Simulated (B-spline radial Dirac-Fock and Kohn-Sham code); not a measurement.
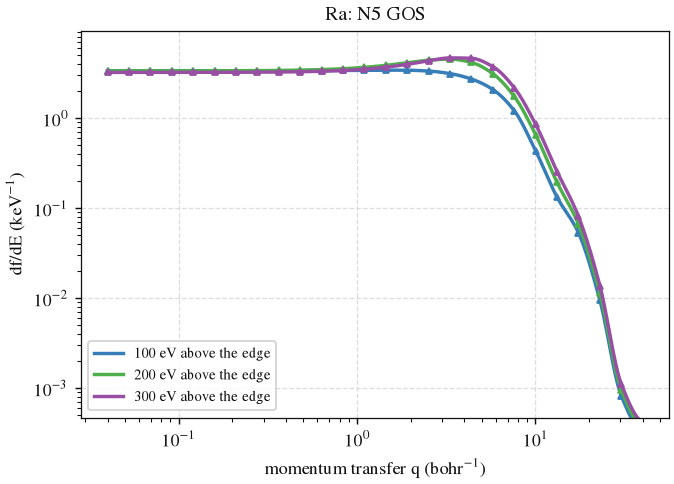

The generalised oscillator strength of one subshell against momentum transfer, at the energies in the key. The figure is for atomic Ra, N5 (4d5/2) edge at 603.0 eV. Computed with a B-spline radial atomic code: first Born approximation, a Dirac–Hartree–Slater potential with a Latter tail, continuum alone (no white lines).

Is there a maximum at finite q at 300 eV above the edge?

Yes, 4.69 keV⁻¹ near q = 3.3 bohr⁻¹.
